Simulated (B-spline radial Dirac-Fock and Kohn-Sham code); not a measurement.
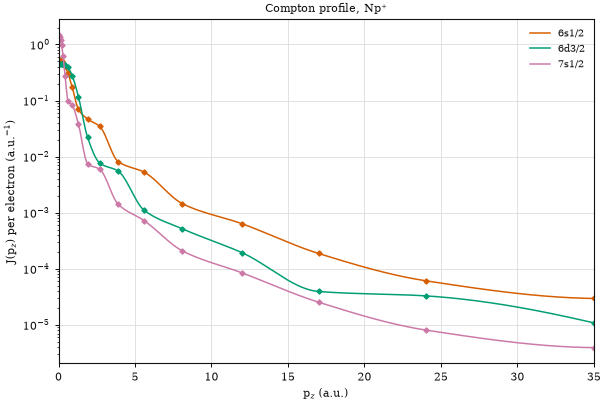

Compton profiles of the subshells 6s1/2, 6d3/2 and 7s1/2, per electron. The figure is for Np⁺, configuration [Rn] 5f2 6d3 7s1, which is not the ground configuration. Computed with a B-spline radial code: the impulse approximation on Dirac–Fock orbitals (average of configuration). Open shells are averaged over j.

6s1/2: J(0) = 0.531, half width 0.70 a.u., ⟨p⟩ = 2.35 a.u.; 6d3/2: J(0) = 0.443, half width 1.0 a.u., ⟨p⟩ = 1.61 a.u.; 7s1/2: J(0) = 1.47, half width 0.27 a.u., ⟨p⟩ = 0.781 a.u. Of these the tallest at pz = 0 is 7s1/2.
